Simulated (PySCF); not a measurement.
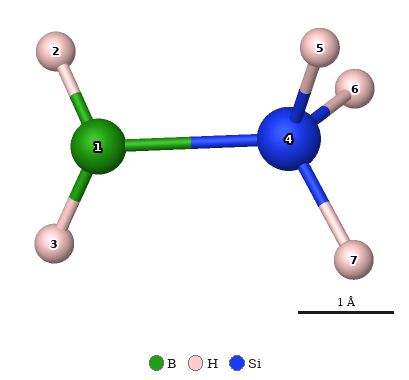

Fig. 1: The structure as given in the input (ball-and-stick view, seen at a tilt; atoms are numbered from 1 in the order of the input). Bond lengths as drawn: B–H 1.20 to 1.21 Å, B–Si 2.02 Å and H–Si 1.49 to 1.51 Å.

**Run report: BSiH5, geometry relaxation**

- system: BSiH5
- method: RKS PBE0-D4/def2-TZVP, density fitting (PySCF 2.14.0)

Log:
```
relax step 1: E = -8629.477335 eV, largest force component 2.4683 eV/A
relax step 2: E = -8629.888224 eV, largest force component 0.5139 eV/A
relax step 3: E = -8629.895387 eV, largest force component 0.6074 eV/A
relax step 4: E = -8629.893980 eV, largest force component 0.8411 eV/A
relax step 5: E = -8629.901065 eV, largest force component 0.7094 eV/A
relax step 6: E = -8629.908710 eV, largest force component 0.1926 eV/A
relax step 7: E = -8629.910927 eV, largest force component 0.0235 eV/A
relax step 8: E = -8629.911007 eV, largest force component 0.0098 eV/A
relax step 9: E = -8629.911053 eV, largest force component 0.0164 eV/A
relax step 10: E = -8629.911227 eV, largest force component 0.0290 eV/A
relax step 11: E = -8629.911429 eV, largest force component 0.0293 eV/A
relax step 12: E = -8629.911685 eV, largest force component 0.0173 eV/A
relax step 13: E = -8629.911897 eV, largest force component 0.0297 eV/A
relax step 14: E = -8629.911935 eV, largest force component 0.0570 eV/A
relax step 15: E = -8629.912249 eV, largest force component 0.0257 eV/A
relax step 16: E = -8629.912351 eV, largest force component 0.0171 eV/A
relax step 17: E = -8629.912469 eV, largest force component 0.0111 eV/A
relax step 18: E = -8629.912549 eV, largest force component 0.0156 eV/A
relax step 19: E = -8629.912595 eV, largest force component 0.0074 eV/A
```

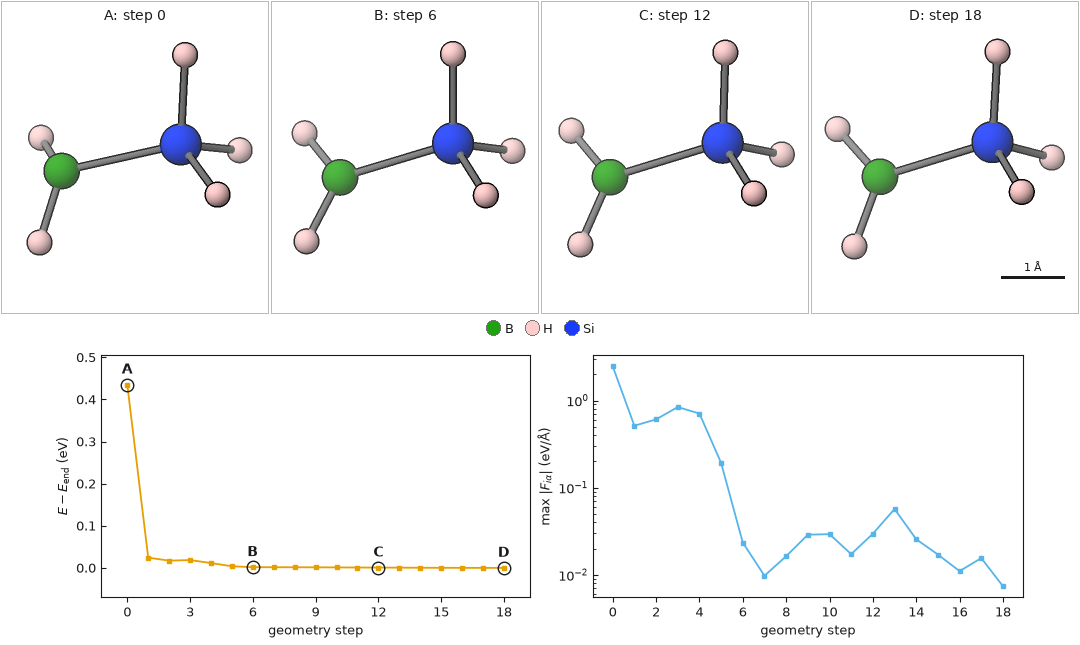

Fig. 2: Frames of the relaxation (ball-and-stick view, seen at a tilt) above the curves, on which the letters mark them (the first geometry is step 0 here and step 1 in the log).

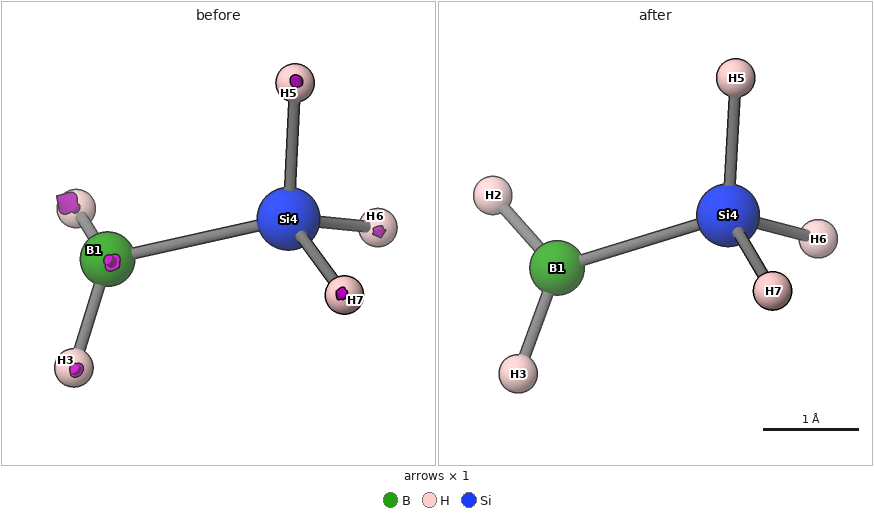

Fig. 3: Before (left) and after (right) the relaxation, at one scale (ball-and-stick view, seen at a tilt). The pink arrows give the displacements, at true length. The atom that moves furthest after the best rigid fit is H2 (0.36 Å). By element the largest moves are H 0.36 Å, B 0.23 Å, Si 0.05 Å. Among the contacts that change: Si4–H5 1.508 → 1.489 Å, B1–H2 1.210 → 1.196 Å, B1–Si4 2.018 → 2.008 Å, B1–H3 1.202 → 1.196 Å. Among the angles that change: H2–B1–Si4 112.5° → 120.9°, B1–Si4–H6 112.6° → 105.1°, B1–Si4–H5 108.9° → 113.4°. The energy falls by 0.435 eV in 18 geometry steps. The largest force component goes from 2.5 to 0.0074 eV/Å. (Atoms are counted from 1 in the order of the input.)

```
Total energy -8629.912595 eV, <S^2> 0.0000
```

Trajectory as extended XYZ (Å, eV, eV/Å), 19 frames, from step=1 to step=19:
```
7
Properties=species:S:1:pos:R:3:forces:R:3 step=1 energy=-8629.47733
B    -0.2467   -0.0794   -0.8300   -1.2592  -2.4683  -0.2652
H     0.5163   -0.7457   -1.4911    0.3964   0.8643   0.0549
H    -1.2482    0.2430   -1.4115    0.4305   0.8521  -0.0055
Si   -0.4552   -0.7822    1.0504    0.6396   0.9145   0.7658
H     0.8027   -0.4810    1.8255   -0.1688  -0.1381  -0.0608
H    -0.6179   -2.2642    1.0949   -0.0084   0.0130  -0.3409
H    -1.5585   -0.1929    1.8663   -0.0299  -0.0376  -0.1484
7
Properties=species:S:1:pos:R:3:forces:R:3 step=2 energy=-8629.88822
B    -0.3402   -0.2559   -0.8403   -0.2351  -0.1582  -0.5139
H     0.5692   -0.6991   -1.5086   -0.2030   0.2659   0.2117
H    -1.2320    0.3284   -1.4253    0.4098  -0.1308   0.2366
Si   -0.4418   -0.7660    1.0934   -0.0070  -0.0474   0.1412
H     0.8124   -0.4719    1.8387    0.0674  -0.0055  -0.0398
H    -0.6093   -2.2562    1.0724   -0.0097   0.0758   0.0194
H    -1.5658   -0.1818    1.8741   -0.0223   0.0002  -0.0552
7
Properties=species:S:1:pos:R:3:forces:R:3 step=3 energy=-8629.89539
B    -0.4083   -0.3407   -0.8854    0.6074  -0.4253   0.5718
H     0.5455   -0.7224   -1.5153   -0.1830   0.1288   0.0354
H    -1.3051    0.1629   -1.4483   -0.3803   0.2427  -0.2985
Si   -0.4174   -0.7279    1.1118    0.0315   0.0686  -0.2978
H     0.8727   -0.3488    1.7681   -0.0982  -0.0194  -0.0671
H    -0.5520   -2.2133    1.2081   -0.0006  -0.0013   0.0398
H    -1.5424   -0.1121    1.8657    0.0231   0.0059   0.0164
7
Properties=species:S:1:pos:R:3:forces:R:3 step=4 energy=-8629.89398
B    -0.3620   -0.3552   -0.8711   -0.8411   0.5347   0.3749
H     0.5111   -0.7683   -1.5227    0.5771  -0.2961  -0.4188
H    -1.2161    0.2995   -1.4228    0.2203  -0.1923   0.1065
Si   -0.4344   -0.7497    1.1022    0.0433  -0.0528  -0.0281
H     0.8975   -0.4837    1.7314   -0.1211  -0.0061  -0.0031
H    -0.7041   -2.2161    1.2263    0.0158   0.0277   0.0220
H    -1.4987   -0.0290    1.8617    0.1057  -0.0150  -0.0534
7
Properties=species:S:1:pos:R:3:forces:R:3 step=5 energy=-8629.90107
B    -0.3583   -0.2994   -0.8346    0.1647   0.0968  -0.7094
H     0.5973   -0.6242   -1.5038   -0.2210   0.0486   0.2365
H    -1.2182    0.3024   -1.4207    0.0681  -0.0762   0.1316
Si   -0.4530   -0.7898    1.0850   -0.0578  -0.0519   0.3139
H     0.8304   -0.4825    1.7675    0.0761   0.0356   0.0449
H    -0.6465   -2.2645    1.1717   -0.0148  -0.0756  -0.0362
H    -1.5585   -0.1445    1.8399   -0.0153   0.0227   0.0187
7
Properties=species:S:1:pos:R:3:forces:R:3 step=6 energy=-8629.90871
B    -0.3801   -0.3333   -0.8729    0.1078  -0.1842   0.1926
H     0.5531   -0.7198   -1.5180   -0.0382   0.0627   0.0090
H    -1.2658    0.2203   -1.4411   -0.0756   0.0844  -0.0830
Si   -0.4309   -0.7486    1.1023   -0.0034   0.0335  -0.1150
H     0.8611   -0.4159    1.7627    0.0389  -0.0095  -0.0068
H    -0.6252   -2.2272    1.2101   -0.0038   0.0187   0.0108
H    -1.5189   -0.0780    1.8620   -0.0256  -0.0055  -0.0076
7
Properties=species:S:1:pos:R:3:forces:R:3 step=7 energy=-8629.91093
B    -0.3746   -0.3293   -0.8628   -0.0178   0.0024   0.0060
H     0.5568   -0.6988   -1.5150    0.0160  -0.0008  -0.0058
H    -1.2474    0.2563   -1.4317   -0.0003  -0.0013   0.0007
Si   -0.4365   -0.7610    1.0988    0.0175   0.0002   0.0001
H     0.8673   -0.4496    1.7532   -0.0235  -0.0039  -0.0050
H    -0.6492   -2.2361    1.2066   -0.0002  -0.0001   0.0015
H    -1.5232   -0.0839    1.8562    0.0082   0.0035   0.0024
7
Properties=species:S:1:pos:R:3:forces:R:3 step=8 energy=-8629.91101
B    -0.3735   -0.3307   -0.8634    0.0081   0.0003  -0.0067
H     0.5620   -0.6962   -1.5139   -0.0055   0.0039   0.0064
H    -1.2465    0.2527   -1.4338   -0.0042  -0.0022  -0.0023
Si   -0.4376   -0.7613    1.0981   -0.0098  -0.0026   0.0048
H     0.8640   -0.4522    1.7542    0.0074  -0.0007   0.0032
H    -0.6543   -2.2358    1.2081   -0.0014   0.0039  -0.0001
H    -1.5211   -0.0789    1.8558    0.0054  -0.0027  -0.0053
7
Properties=species:S:1:pos:R:3:forces:R:3 step=9 energy=-8629.91105
B    -0.3740   -0.3304   -0.8635    0.0164  -0.0044  -0.0024
H     0.5629   -0.6934   -1.5137   -0.0094   0.0049   0.0073
H    -1.2486    0.2501   -1.4337   -0.0091   0.0009  -0.0063
Si   -0.4372   -0.7611    1.0981   -0.0012  -0.0013   0.0020
H     0.8665   -0.4580    1.7530    0.0048  -0.0017   0.0024
H    -0.6601   -2.2347    1.2074   -0.0020   0.0022  -0.0003
H    -1.5166   -0.0746    1.8573    0.0004  -0.0005  -0.0028
7
Properties=species:S:1:pos:R:3:forces:R:3 step=10 energy=-8629.91123
B    -0.3735   -0.3293   -0.8634    0.0290  -0.0167   0.0105
H     0.5680   -0.6835   -1.5116   -0.0111   0.0068   0.0027
H    -1.2544    0.2393   -1.4350   -0.0169   0.0065  -0.0112
Si   -0.4355   -0.7599    1.0985    0.0095   0.0025  -0.0060
H     0.8741   -0.4813    1.7527   -0.0006  -0.0023   0.0008
H    -0.6837   -2.2298    1.2039   -0.0032   0.0005  -0.0015
H    -1.5023   -0.0573    1.8598   -0.0068   0.0027   0.0047
7
Properties=species:S:1:pos:R:3:forces:R:3 step=11 energy=-8629.91143
B    -0.3716   -0.3282   -0.8631    0.0293  -0.0208   0.0148
H     0.5748   -0.6723   -1.5095   -0.0110   0.0085  -0.0005
H    -1.2603    0.2262   -1.4368   -0.0149   0.0061  -0.0093
Si   -0.4336   -0.7581    1.0990    0.0182   0.0021  -0.0081
H     0.8808   -0.5054    1.7550   -0.0107  -0.0039  -0.0036
H    -0.7087   -2.2241    1.1986   -0.0022   0.0034  -0.0017
H    -1.4888   -0.0401    1.8617   -0.0087   0.0047   0.0083
7
Properties=species:S:1:pos:R:3:forces:R:3 step=12 energy=-8629.91168
B    -0.3669   -0.3271   -0.8624    0.0042  -0.0145   0.0065
H     0.5860   -0.6552   -1.5066   -0.0012   0.0099  -0.0069
H    -1.2689    0.2034   -1.4405    0.0064  -0.0039   0.0074
Si   -0.4303   -0.7545    1.1001    0.0173   0.0022  -0.0129
H     0.8851   -0.5299    1.7641   -0.0152  -0.0025  -0.0084
H    -0.7340   -2.2155    1.1899   -0.0007  -0.0031  -0.0009
H    -1.4778   -0.0236    1.8605   -0.0107   0.0119   0.0152
7
Properties=species:S:1:pos:R:3:forces:R:3 step=13 energy=-8629.91190
B    -0.3636   -0.3283   -0.8623   -0.0004  -0.0083  -0.0022
H     0.5957   -0.6410   -1.5052   -0.0072   0.0108  -0.0031
H    -1.2755    0.1836   -1.4427    0.0153  -0.0089   0.0120
Si   -0.4287   -0.7520    1.1006    0.0136  -0.0060   0.0027
H     0.8898   -0.5506    1.7673   -0.0297  -0.0047  -0.0136
H    -0.7579   -2.2090    1.1863    0.0038   0.0156   0.0000
H    -1.4666   -0.0052    1.8609    0.0045   0.0015   0.0042
7
Properties=species:S:1:pos:R:3:forces:R:3 step=14 energy=-8629.91194
B    -0.3566   -0.3365   -0.8619   -0.0513   0.0468  -0.0570
H     0.6122   -0.6073   -1.5092   -0.0011  -0.0017   0.0165
H    -1.2925    0.1335   -1.4437    0.0442  -0.0292   0.0267
Si   -0.4242   -0.7467    1.1013   -0.0523   0.0215   0.0299
H     0.8851   -0.5482    1.7793    0.0200   0.0000   0.0102
H    -0.7611   -2.2004    1.1847   -0.0003  -0.0186   0.0062
H    -1.4697    0.0032    1.8545    0.0406  -0.0187  -0.0324
7
Properties=species:S:1:pos:R:3:forces:R:3 step=15 energy=-8629.91225
B    -0.3585   -0.3317   -0.8617   -0.0145   0.0160  -0.0252
H     0.6107   -0.6070   -1.5063   -0.0035   0.0028   0.0048
H    -1.2908    0.1421   -1.4428    0.0177  -0.0127   0.0117
Si   -0.4246   -0.7481    1.1009   -0.0104  -0.0238   0.0228
H     0.8930   -0.5757    1.7740   -0.0113  -0.0008  -0.0045
H    -0.7850   -2.1991    1.1814    0.0054   0.0257   0.0014
H    -1.4520    0.0174    1.8593    0.0165  -0.0072  -0.0109
7
Properties=species:S:1:pos:R:3:forces:R:3 step=16 energy=-8629.91235
B    -0.3589   -0.3309   -0.8618   -0.0030   0.0067  -0.0163
H     0.6126   -0.5994   -1.5062   -0.0071   0.0047   0.0042
H    -1.2945    0.1357   -1.4427    0.0122  -0.0086   0.0086
Si   -0.4235   -0.7487    1.1010   -0.0049  -0.0160   0.0111
H     0.8950   -0.5851    1.7739   -0.0079   0.0004  -0.0041
H    -0.7929   -2.1968    1.1809    0.0018   0.0171   0.0013
H    -1.4453    0.0233    1.8596    0.0089  -0.0043  -0.0049
7
Properties=species:S:1:pos:R:3:forces:R:3 step=17 energy=-8629.91247
B    -0.3590   -0.3313   -0.8624    0.0071  -0.0038   0.0064
H     0.6149   -0.5853   -1.5079    0.0032   0.0007  -0.0007
H    -1.3007    0.1227   -1.4412   -0.0111   0.0033  -0.0059
Si   -0.4217   -0.7499    1.1007   -0.0038  -0.0011  -0.0025
H     0.8976   -0.5961    1.7721    0.0072  -0.0001   0.0034
H    -0.8041   -2.1934    1.1836   -0.0016  -0.0001  -0.0003
H    -1.4352    0.0319    1.8593   -0.0010   0.0011  -0.0004
7
Properties=species:S:1:pos:R:3:forces:R:3 step=18 energy=-8629.91255
B    -0.3571   -0.3318   -0.8624    0.0004   0.0013  -0.0144
H     0.6223   -0.5688   -1.5076   -0.0155   0.0062   0.0082
H    -1.3086    0.1036   -1.4421    0.0156  -0.0075   0.0075
Si   -0.4195   -0.7490    1.1011   -0.0035  -0.0031  -0.0011
H     0.9001   -0.6099    1.7754    0.0023   0.0000   0.0003
H    -0.8186   -2.1883    1.1819    0.0002   0.0017   0.0000
H    -1.4268    0.0426    1.8580    0.0004   0.0014  -0.0004
7
Properties=species:S:1:pos:R:3:forces:R:3 step=19 energy=-8629.91259
B    -0.3566   -0.3322   -0.8624   -0.0005  -0.0003  -0.0013
H     0.6235   -0.5620   -1.5079   -0.0027   0.0021   0.0009
H    -1.3108    0.0966   -1.4414    0.0030  -0.0017   0.0008
Si   -0.4186   -0.7492    1.1010   -0.0003  -0.0035   0.0042
H     0.9028   -0.6206    1.7746   -0.0047  -0.0005  -0.0019
H    -0.8295   -2.1855    1.1821    0.0008   0.0074   0.0004
H    -1.4192    0.0514    1.8582    0.0044  -0.0036  -0.0032
```

The run was set up as follows.

Input:
```python
import json, numpy as np
from pyscf import gto, scf, dft, mp, cc
EV, BOHR = 27.211386245988, 0.529177210903
mol = gto.M(atom="""
B -0.246670 -0.079374 -0.829986
H 0.516313 -0.745669 -1.491106
H -1.248187 0.242961 -1.411526
Si -0.455246 -0.782192 1.050359
H 0.802728 -0.481024 1.825471
H -0.617935 -2.264229 1.094871
H -1.558459 -0.192934 1.866304
""", basis="def2-tzvp", charge=0, spin=0, max_memory=7225, verbose=0)
def mean_field(mol, dm=None):
    mf = dft.RKS(mol, xc="pbe0").density_fit()
    mf.conv_tol = 1e-9; mf.grids.level = 4
    mf.kernel(dm0=dm)
    if not mf.converged: mf = mf.newton().run(mf.mo_coeff, mf.mo_occ)
    assert mf.converged
    return mf
def d4(mol):
    from pyscf.dispersion.dftd4 import DFTD4Dispersion
    real = gto.M(atom=[(mol.atom_pure_symbol(i), mol.atom_coord(i)) for i in range(7)], unit='B', charge=mol.charge, spin=None, basis='def2-svp', verbose=0)
    r = DFTD4Dispersion(real, xc="pbe0", atm=True).get_dispersion(grad=True); return r["energy"], r["gradient"]
def energy_and_gradient(mol, dm=None):
    mf = mean_field(mol, dm); e, g = d4(mol)
    return mf, (mf.e_tot + e) * EV, (mf.nuc_grad_method().kernel()[:7] + g) * EV / BOHR
out = {}
# rational-function steps on a BFGS-updated Hessian; the first Hessian (eV/A^2) comes from GFN2-xTB
H = np.load("h0.npy"); x = mol.atom_coords(unit="A").ravel(); dm = old = None; trust = 0.2; steps = []
for it in range(90):
    mol.set_geom_(x.reshape(-1, 3), unit="A"); mf, e, g = energy_and_gradient(mol, dm); g = g.ravel(); dm = mf.make_rdm1()
    print(f"relax step {it + 1}: E = {e:.6f} eV, largest force component {abs(g).max():.4f} eV/A", flush=True); steps.append([e, x.reshape(-1, 3).tolist(), (-g).reshape(-1, 3).tolist()])
    if abs(g).max() < 0.008: out['converged'] = True; break
    if old is not None:
        s, z = x - old[0], g - old[1]
        if s @ z > 1e-8: H = H + np.outer(z, z) / (s @ z) - np.outer(H @ s, H @ s) / (s @ H @ s)
        trust = max(0.03, trust / 2) if e > old[2] + 1e-4 else min(0.35, trust * 1.3)
    w, V = np.linalg.eigh(H); w = np.maximum(abs(w), 0.08); f = V.T @ g; M = np.diag(np.append(w, 0.0)); M[-1, :-1] = M[:-1, -1] = f
    dx = V @ (-f / (w - np.linalg.eigvalsh(M)[0])); big = np.linalg.norm(dx.reshape(-1, 3), axis=1).max(); dx *= min(1, trust / big)
    old = (x, g, e); x = x + dx
out.update(energy=e, forces=steps[-1][2], positions=steps[-1][1], steps=steps)
out['s2'] = mf.spin_square()[0]; out['nelec'] = mol.nelec
print(f"Total energy {out['energy']:.6f} eV, <S^2> {out['s2']:.4f}")
json.dump(out, open("out.json", "w"), default=float)
```

Launched with:
```bash
OMP_NUM_THREADS=4 python run.py
```

Key numbers:

```json
{"quantity": "outcome", "value": "converged"}
{"quantity": "total energy", "value": "−8629.9126 eV"}
{"quantity": "largest force (length of the vector) at the end", "value": "0.007 eV/Å"}
{"quantity": "hardware", "value": "4 threads of Arm Neoverse N1, 23 GiB of memory available, shared host"}
{"quantity": "wall time", "value": "77 s (CPU time 4.5 min)"}
{"quantity": "peak memory", "value": "0.96 GiB"}
```
